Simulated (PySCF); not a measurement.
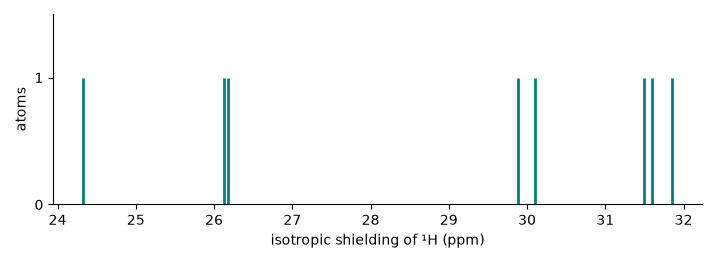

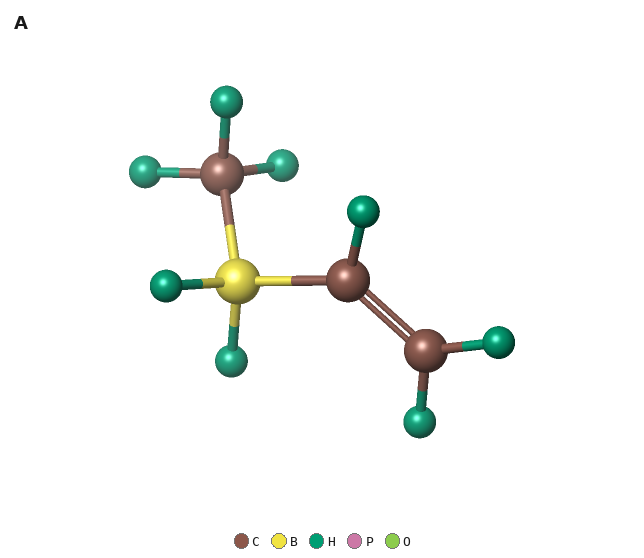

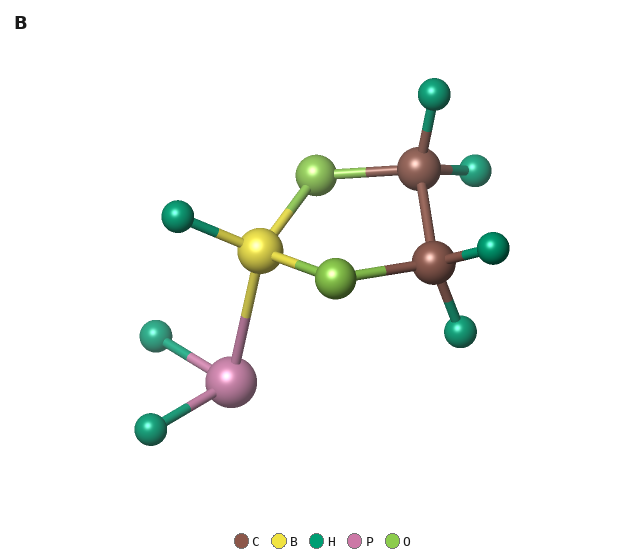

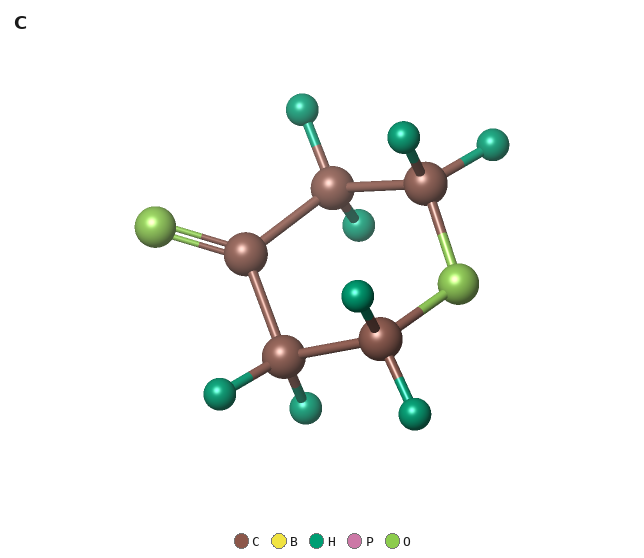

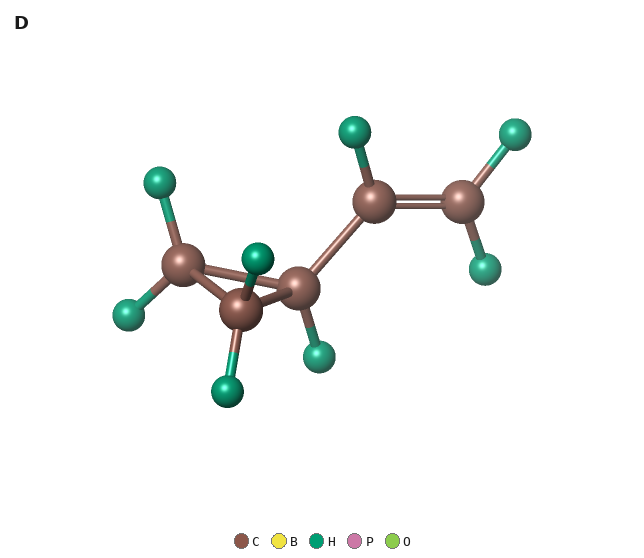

The sticks are computed shieldings of one of the molecules, for one fixed geometry (PBE0-D3(BJ)/def2-SVP) with near-equal lines merged to their mean. Low shielding means a high chemical shift. Method: GIAO PBE0/pcSseg-1 NMR shielding, non-relativistic, IEF-PCM dichloromethane (PySCF 2.14.0).

**Match the spectrum to a structure.**

A, `C=C[BH2-]C`. Its 8 H atoms give lines at 24.32, 26.13, 26.18, 29.88, 30.10, 31.49, 31.60, 31.86 ppm.

Run times: 4 timed runs behind this (PBE0/pcSseg-1 NMR shielding; inputs of 12 to 15 atoms) took 22 to 48 s of wall time each, on one thread (processor not recorded).
